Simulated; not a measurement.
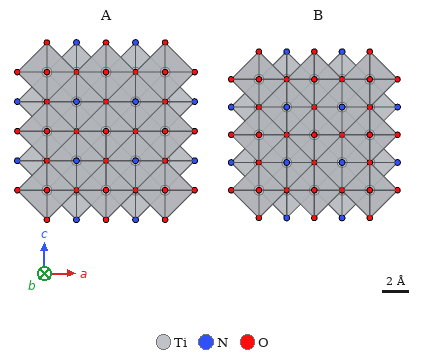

Two geometries of a crystal of Ti₄NO₃ (a generated structure, set up in Pm-3m) (coarse preliminary run), drawn at one scale. One is the start of a relaxation, the other its converged end. Style: polyhedral. Shown: the cell of the calculation, repeated 2 × 1 × 2 with one cell outlined, along the b axis.

Level of theory: DFT PBE, scalar-relativistic, plane waves, PAW. (plane-wave cutoff 420 eV; k-point mesh 4 × 4 × 4; occupations gaussian; smearing width 0.1 eV; collinear spin; cell and atoms relaxed; force threshold 0.04 eV/Å; at most 70 steps)

Which geometry has the lower energy?

Structure B is the relaxed one. The atoms keep their places relative to the cell (all moves are under 0.005 Å). Cell: a = b = c 4.555 → 4.275 Å (−6.2 %). Volume −17.4 %. Near-neighbour distances that change, for instance: Ti–Ti 3.221 → 3.023 Å, O–Ti 2.278 → 2.137 Å, N–Ti 2.278 → 2.137 Å. The space group stays Pm-3m (No. 221). The energy falls by 218 meV per atom in 4 accepted moves (6 points after the start). All forces vanish by symmetry, so only the cell relaxes. Pressure: −28.25 GPa at the start and −0.03 GPa at the end. At 2 points the geometry stayed and the basis and grid were re-selected for the new cell (energy shift of 3.1 meV per atom at most each time). The program noted that the starting moments weren't kept. The run took 59 s on 1 thread of Intel(R) Xeon(R) 6975P-C (Granite Rapids) (shared host), peak memory 0.49 GiB.
